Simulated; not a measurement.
A series of calculations on H6C2O

### Relaxation

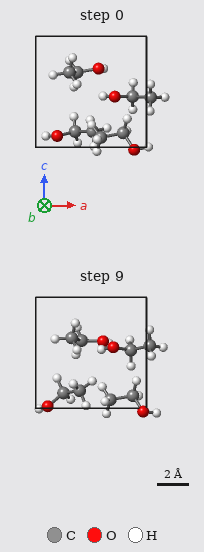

The structure of an amorphous cell of composition H₆C₂O before (top) and after (bottom) a relaxation, at one scale.

The picture is a ball-and-stick view of the cell of the calculation, seen along the b axis.

The cell holds 4 CH3CH2OH. The run prepares the start of a later molecular dynamics calculation, from a guessed geometry.

These are results of DFT PBE-D3(BJ), scalar-relativistic, plane waves, PAW, not measurements.

The input:
```yaml
accuracy: low
crystal:
  lattice:
    - [7.293633, 0.0, 0.0]
    - [0.0, 7.293633, 0.0]
    - [0.0, 0.0, 7.293633]
  atoms:
    - { symbol: C, position: [0.3047126, 0.8442156, 0.6758988] }
    - { symbol: C, position: [0.3748244, 1.0392912, 0.6769711] }
    - { symbol: O, position: [0.5675635, 1.0310032, 0.709426] }
    - { symbol: H, position: [0.6138233, 1.1558814, 0.7103411] }
    - { symbol: H, position: [0.3452162, 1.1058073, 0.5450054] }
    - { symbol: H, position: [0.3054322, 1.118789, 0.7845854] }
    - { symbol: H, position: [0.1568384, 0.8412397, 0.6515045] }
    - { symbol: H, position: [0.3729652, 0.7658284, 0.5681816] }
    - { symbol: H, position: [0.3332284, 0.7787948, 0.8074775] }
    - { symbol: C, position: [1.0377936, 0.3667129, 0.4503718] }
    - { symbol: C, position: [0.8748697, 0.4946436, 0.4581697] }
    - { symbol: O, position: [0.7140768, 0.3832273, 0.4566084] }
    - { symbol: H, position: [0.6086001, 0.4643766, 0.4615916] }
    - { symbol: H, position: [0.8808975, 0.5788022, 0.5830576] }
    - { symbol: H, position: [0.876699, 0.5882665, 0.3400707] }
    - { symbol: H, position: [1.1660792, 0.4442558, 0.4511754] }
    - { symbol: H, position: [1.0363367, 0.2746378, 0.5683804] }
    - { symbol: H, position: [1.0321432, 0.2840908, 0.3256816] }
    - { symbol: C, position: [0.5146135, 0.5903638, 0.1421288] }
    - { symbol: C, position: [0.3560848, 0.72393, 0.1420288] }
    - { symbol: O, position: [0.1944893, 0.6214316, 0.1013921] }
    - { symbol: H, position: [0.0918219, 0.7062529, 0.1010421] }
    - { symbol: H, position: [0.344835, 0.7912246, 0.2764196] }
    - { symbol: H, position: [0.3789583, 0.8315477, 0.039018] }
    - { symbol: H, position: [0.6432941, 0.660952, 0.1726144] }
    - { symbol: H, position: [0.4921648, 0.4842734, 0.2453123] }
    - { symbol: H, position: [0.5262476, 0.5245486, 0.0081923] }
    - { symbol: C, position: [0.5884239, 0.1224355, 0.0883216] }
    - { symbol: C, position: [0.7902499, 0.1464703, 0.1290629] }
    - { symbol: O, position: [0.8888314, 0.0730531, -0.0231277] }
    - { symbol: H, position: [1.0187851, 0.0879295, 0.001894] }
    - { symbol: H, position: [0.8222236, 0.2924551, 0.1486113] }
    - { symbol: H, position: [0.8264076, 0.0745077, 0.2564599] }
    - { symbol: H, position: [0.5049688, 0.1763719, 0.2005573] }
    - { symbol: H, position: [0.5525817, 0.1949641, -0.0376185] }
    - { symbol: H, position: [0.5567607, -0.0227247, 0.0701022] }
basis:
  ecutwfc: 420.0
kpoints:
  mp_grid: { grid: [1, 1, 1] }
hamiltonian:
  xc: pbe
  dispersion: d3bj
scf:
  occupations: { method: fermi_dirac, width: 0.05 }
  lower_state_search: "off"
relax:
  f_tol: 0.3
  max_steps: 15
  adjacent_minimum: "off"
output:
  write_density: true
  write_potential: true
  elf: true
  volumetric_format: npy
```

Run as
```bash
dft run input.yaml --threads 1 --pin off --max-ram 3072MiB --backend cpu --events-out ev --progress --plain --runs-dir out
```

Question: Describe what moved and what it gained.

Answer: After 8 accepted moves (9 points after the start) the energy has fallen by 1.154 eV per cell of the calculation. Largest force component: 0.55 eV/Å at the start, 0.21 eV/Å at the end. 1 step only repeated the SCF at the same geometry. The forces were under the threshold at step 1 (counted from 0), but the run went on from there. The largest move is that of H26, 1.14 Å roughly along −a. Largest moves by element: H 1.14 Å, O 0.94 Å, C 0.86 Å. The cell stays as it was. Some distances before and after: C29–O30 1.427 → 1.451 Å, C11–O12 1.427 → 1.444 Å, O21–H22 0.971 → 0.987 Å, O3–H4 0.971 → 0.981 Å. Bond angles that change, for instance: C20–O21–H22 107.7° → 105.0°, C19–C20–O21 107.1° → 109.7°, C2–C1–H9 110.0° → 112.1°. The run took 29 s on 1 thread of Arm Neoverse V1, with other jobs on the host, peak memory 0.41 GiB.

Limits of the set-up: the program's low-accuracy preset was used; the periodic images lie only 7.3 Å apart, so the values are limited by the cell's size.

### Dynamics

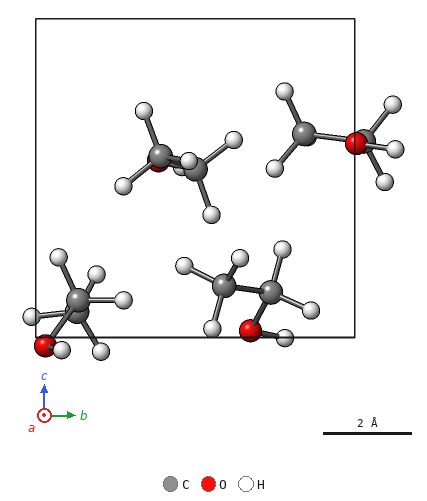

Starting frame of a dynamics run of a periodic cell with 4 CH3CH2OH at 0.789 g/cm³. Style: ball-and-stick. Shown: the simulation cell, along the a axis.

Method: DFT PBE-D3(BJ), scalar-relativistic, plane waves, PAW.

The input:
```yaml
accuracy: low
crystal:
  lattice:
    - [7.293633, 0.0, 0.0]
    - [0.0, 7.293633, 0.0]
    - [0.0, 0.0, 7.293633]
  atoms:
    - { symbol: C, position: [0.32522509, 0.83827491, 0.63463439] }
    - { symbol: C, position: [0.41456605, 1.02490588, 0.6111002] }
    - { symbol: O, position: [0.60794791, 1.00209996, 0.60441791] }
    - { symbol: H, position: [0.66222115, 1.12380355, 0.58642668] }
    - { symbol: H, position: [0.36349433, 1.09083909, 0.48384068] }
    - { symbol: H, position: [0.37470528, 1.11588846, 0.72656198] }
    - { symbol: H, position: [0.17513706, 0.84847075, 0.62466127] }
    - { symbol: H, position: [0.37327803, 0.7457612, 0.52596008] }
    - { symbol: H, position: [0.3576072, 0.77642928, 0.76793934] }
    - { symbol: C, position: [1.03072009, 0.38743197, 0.56501277] }
    - { symbol: C, position: [0.85893344, 0.49696839, 0.52384819] }
    - { symbol: O, position: [0.70133454, 0.38020675, 0.5504296] }
    - { symbol: H, position: [0.59290868, 0.4542915, 0.53067293] }
    - { symbol: H, position: [0.8490753, 0.61699897, 0.61580297] }
    - { symbol: H, position: [0.86168499, 0.54708163, 0.38065368] }
    - { symbol: H, position: [1.15109212, 0.47587029, 0.54970394] }
    - { symbol: H, position: [1.02856623, 0.33488282, 0.70657324] }
    - { symbol: H, position: [1.04487275, 0.27051476, 0.47050861] }
    - { symbol: C, position: [0.39721338, 0.58666227, 0.15790354] }
    - { symbol: C, position: [0.25135348, 0.7334279, 0.13722968] }
    - { symbol: O, position: [0.10907174, 0.66925584, 0.017082] }
    - { symbol: H, position: [0.03125837, 0.77753016, -0.00605196] }
    - { symbol: H, position: [0.19296464, 0.76975311, 0.27205219] }
    - { symbol: H, position: [0.31618436, 0.85926844, 0.08039332] }
    - { symbol: H, position: [0.51060148, 0.63653723, 0.24470572] }
    - { symbol: H, position: [0.33899264, 0.46171017, 0.22031948] }
    - { symbol: H, position: [0.45473333, 0.54975858, 0.02330718] }
    - { symbol: C, position: [0.67346803, 0.12503803, 0.07695263] }
    - { symbol: C, position: [0.87780471, 0.12921069, 0.11272148] }
    - { symbol: O, position: [0.97010964, 0.02609853, -0.03028388] }
    - { symbol: H, position: [1.0920842, 0.07703794, -0.04390104] }
    - { symbol: H, position: [0.92953701, 0.27126911, 0.1125342] }
    - { symbol: H, position: [0.90851927, 0.06736928, 0.24746793] }
    - { symbol: H, position: [0.60073865, 0.18640908, 0.19360809] }
    - { symbol: H, position: [0.63933141, 0.20010898, -0.04868958] }
    - { symbol: H, position: [0.62650541, -0.01731427, 0.06081053] }
basis:
  ecutwfc: 420.0
kpoints:
  mp_grid: { grid: [1, 1, 1] }
hamiltonian:
  xc: pbe
  dispersion: d3bj
scf:
  occupations: { method: fermi_dirac, width: 0.05 }
  lower_state_search: "off"
md:
  timestep: 0.5
  n_steps: 300
  ensemble: nvt_langevin
  temperature: 500.0
  initial_velocities: maxwell_boltzmann
  seed: 296698
  friction: 0.02
```

Command:
```bash
dft run input.yaml --threads 1 --pin off --max-ram 3072MiB --backend cpu --events-out ev --progress --plain --runs-dir out
```

Q: Predict how the run goes.

A: The mean temperature in the second half is 531 K (standard deviation 53 K). The potential energy in the second half lies on average 58.7 meV per atom above the first frame. Root-mean-square distances from the starting positions over the second half, with the common drift of all atoms taken out: H 0.95 Å, O 0.61 Å, C 0.56 Å. The heavy atoms stay within a fraction of a molecule's size of their starting places; so short a run doesn't tell a liquid from a solid.

Along the run (each row but the first and the last is the mean over the interval that it begins):

```csv
time (fs),potential energy (meV/atom),T (K)
0.0,0.0,486
25.0,44.6,480
50.0,50.8,459
75.0,55.9,517
100.0,67.2,541
125.0,53.0,536
150.0,56.4,437
```

The paths of the atoms:

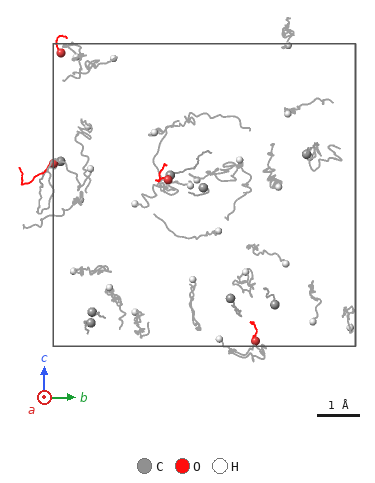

Limits of the set-up: the program's low-accuracy preset was used; the periodic images lie only 7.3 Å apart, so the values are limited by the cell's size.

Cost: 10 min on 1 thread of Arm Neoverse V1, on a shared host, peak memory 0.4 GiB.

### Dynamics

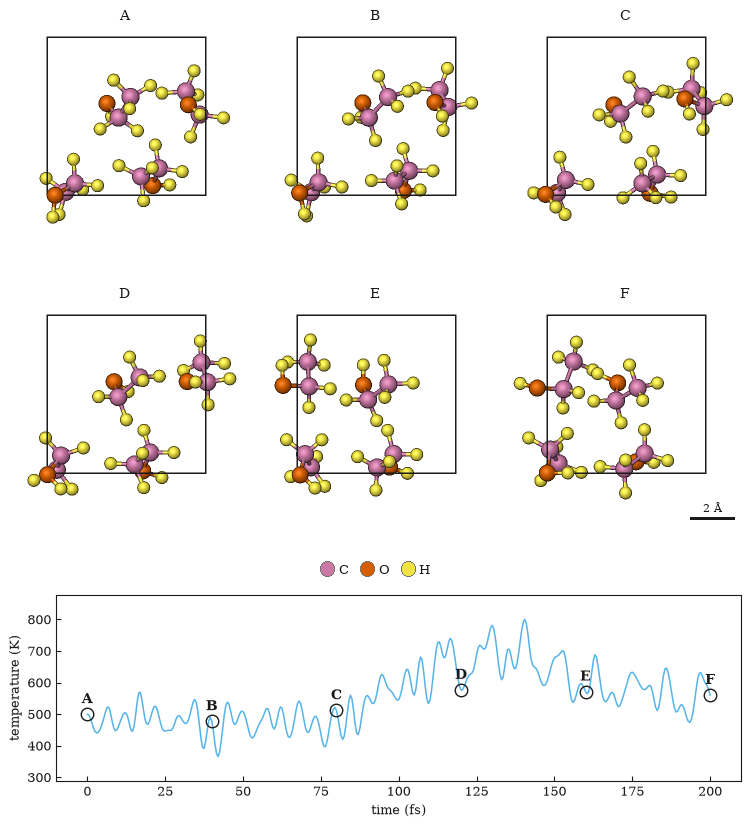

Molecular dynamics of a periodic cell with 4 CH3CH2OH at 0.789 g/cm³, 200 fs long. It starts from the last geometry of an earlier run, with fresh velocities. Frames (A at 0 fs, B at 40 fs, C at 80 fs, D at 120 fs, E at 160 fs, F at 200 fs) and the history of the run. A ball-and-stick model of the simulation cell, seen along the a axis. Atoms that leave the cell re-enter on the other side.

All numbers below come from DFT PBE-D3(BJ), scalar-relativistic, plane waves, PAW. Settings: plane-wave cutoff 420 eV; k-point mesh 1 × 1 × 1; Fermi-Dirac smearing 0.05 eV; low-accuracy preset; Nosé-Hoover thermostat (NVT); set temperature 500 K; time step 0.5 fs; thermostat time 50.0 fs.

> Describe the run.

In the second half of the run the atoms are, in the root-mean-square, this far from where they began (common drift taken out): H 1.22 Å, C 0.90 Å, O 0.69 Å. The heavy atoms stay within a fraction of a molecule's size of their starting places; so short a run doesn't tell a liquid from a solid. The mean temperature in the second half is 621 K (standard deviation 70 K). The potential energy in the second half lies on average 10.6 meV per atom above the first frame. The conserved quantity stays between −0.15 and 0.42 meV per atom of its start. A straight-line fit has a slope that amounts to +0.14 meV per atom over 200 fs (0.2 % of the mean kinetic energy), and the ripple about it is 0.9 % of the kinetic energy's fluctuation. With a drift under 2 % and a ripple under 7 %, the integration is accurate.

Limits of the set-up: the program's low-accuracy preset was used; the periodic images lie only 7.3 Å apart, so the values are limited by the cell's size.

Cost: 12 min on 1 thread of Arm Neoverse V1 (shared host), peak memory 0.41 GiB.
